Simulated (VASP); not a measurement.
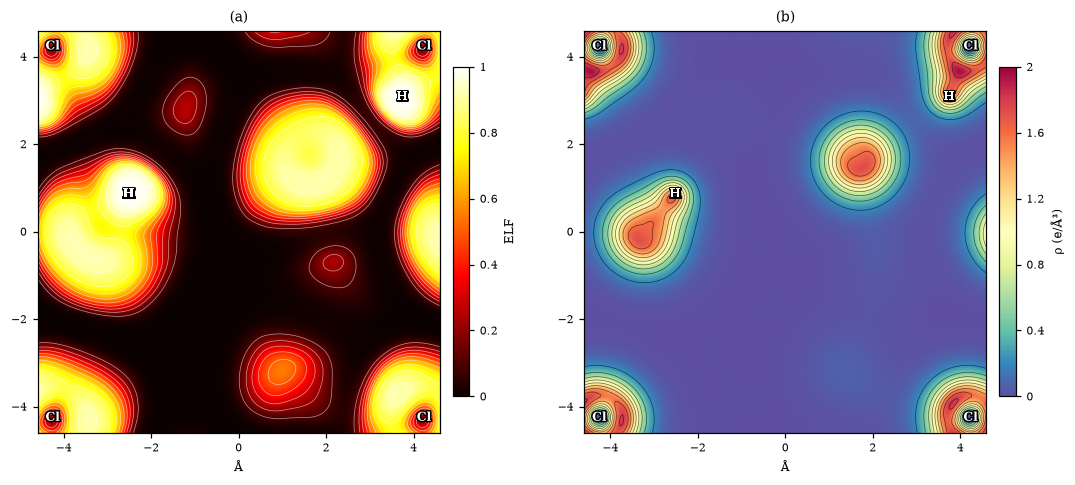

*HCl (amorphous cell). (a) electron localisation function; (b) valence charge density (pseudo) on the (010) plane of the calculation cell.*

Not relaxed (largest force 1.6 eV/Å).

Method: Kohn-Sham DFT of a periodic cell, PBE with D3(BJ), VASP PAW PBE potentials, recommended in VASP.

Core electrons are frozen (PAW), and the valence fields are smoothed inside the atomic spheres.

**Read the bonding off the picture.**

- Atoms in the plane: Cl and H.
- Atoms just off the plane (Cl, 0.5 Å away) can leave unmarked features too.
- Cl–H (1.28 Å): the density is about 2 e/Å³ at the midpoint; the ELF climbs to about 1 towards the hydrogen, as it does in any bond to H: a covalent bond by its length.
- The density dies away to nearly zero in the voids.
- The ELF also peaks beside Cl, away from the bonds: lone-pair regions.

Cost: the PBE+D3(BJ) single point behind this (24 atoms in its input) took 67 s of wall time on one MPI rank of Intel Xeon Platinum 8488C (Sapphire Rapids). Launch command: `mpirun -np 1 vasp_gam > vasp.out`. The host was shared with other jobs, which can slow a run.
